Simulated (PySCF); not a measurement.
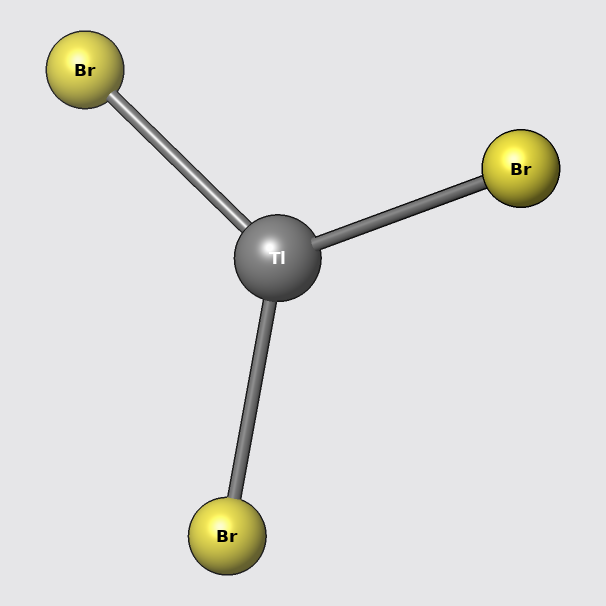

Rendered structure (ball-and-stick style). Every bond is drawn as one stick, whatever its order.

Give the formula.

Answer. TlBr₃, 4 atoms: 1 thallium and 3 bromine.

How many bonds of each kind are drawn?

Answer. 3 Br–Tl. Sticks follow a distance rule.

More results for the same structure follow; atom numbers are the same in all pictures, views and colours differ. Computed geometry: PBE0/def2-SVP with core potentials optimisation.

Symmetry

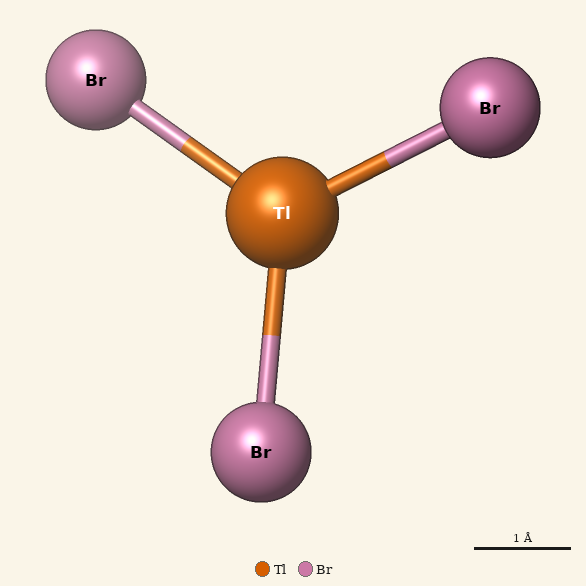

Distant atoms are faded towards the background colour. Masses are those of the most abundant isotopes; constants are for the rigid equilibrium geometry.

What kind of rotor is it, and what are its rotational constants in cm⁻¹?

Answer. An oblate symmetric top (D3h): A = B = 0.0223, C = 0.0112 cm⁻¹.

Vibrations

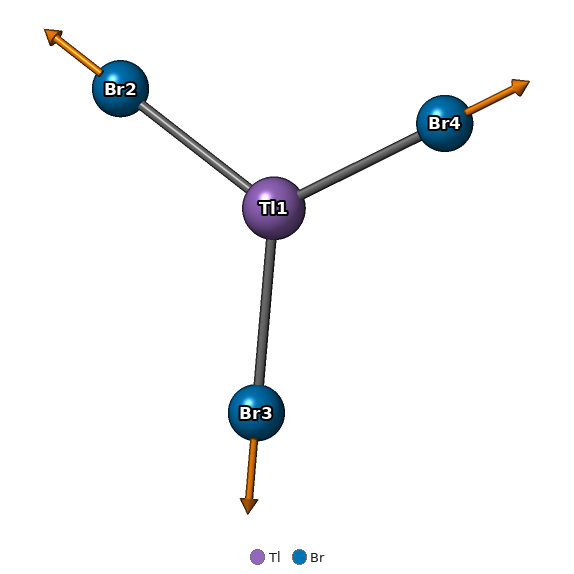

The arrows show one normal mode. Harmonic vibrations computed with RKS-based PBE0, Tl def2-SVP with ECP60, Br def2-SVP; scalar-relativistic core potentials; density fitting (PySCF 2.14.0) at a stationary point of the same level.

What kind of motion is it?

Answer. Mostly in-phase stretching of 3 Tl–Br bonds.

At what wavenumber does it lie?

Answer. 197 cm⁻¹, symmetry a1' in D3h, infrared intensity 0.0 km/mol; it is mode 4 of 6 counted from the lowest.

Thermal motion

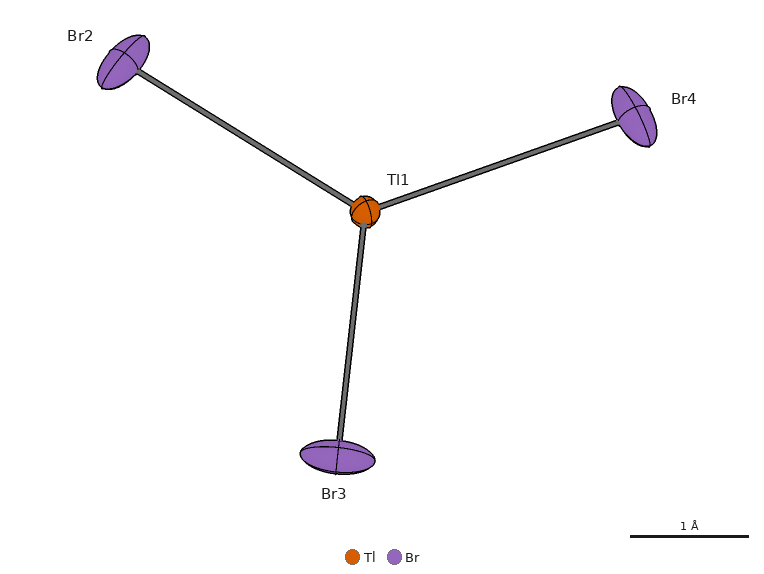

Displacement ellipsoids at the 50 % level, enlarged 2 times, from the internal vibrations of the free molecule (harmonic, no overall translation or rotation; no half-axis is drawn under 0.075 Å). Vibrations computed with RKS-based PBE0, Tl def2-SVP with ECP60, Br def2-SVP; scalar-relativistic core potentials; density fitting (PySCF 2.14.0). Temperature: 200 K.

Which atom moves most?

Answer. Br2, Br3, Br4, with U_eq = 0.0051 Å².

Give the displacement parameters, one line for each set of equivalent atoms.

```
         atom  U_eq (Å²)   rms amplitudes (Å)
          Tl1     0.0021  0.041, 0.041, 0.055
Br2, Br3, Br4     0.0051  0.048, 0.049, 0.103
```

Charges

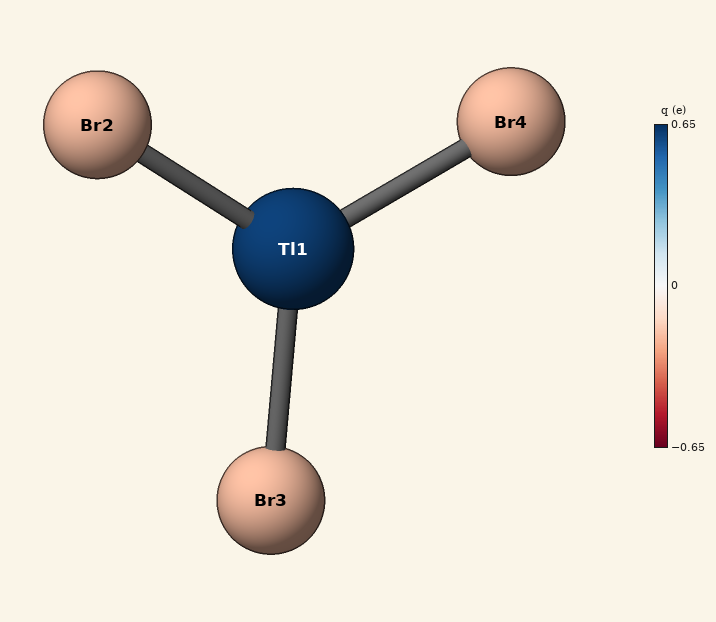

Atoms are coloured by their Mulliken charges. Method: RKS-based PBE0, Tl def2-SVP with ECP60, Br def2-SVP; scalar-relativistic core potentials; density fitting (PySCF 2.14.0).

List the Mulliken charges.

| atom | value (e) |
| --- | --- |
| Tl1 | 0.61 |
| Br2 | −0.20 |
| Br3 | −0.20 |
| Br4 | −0.20 |

Mulliken values depend strongly on the basis set and can even reverse the polarity of a bond.

The PySCF run behind this (4 atoms in its input) took 34 s of wall time on 4 threads (processor not recorded).
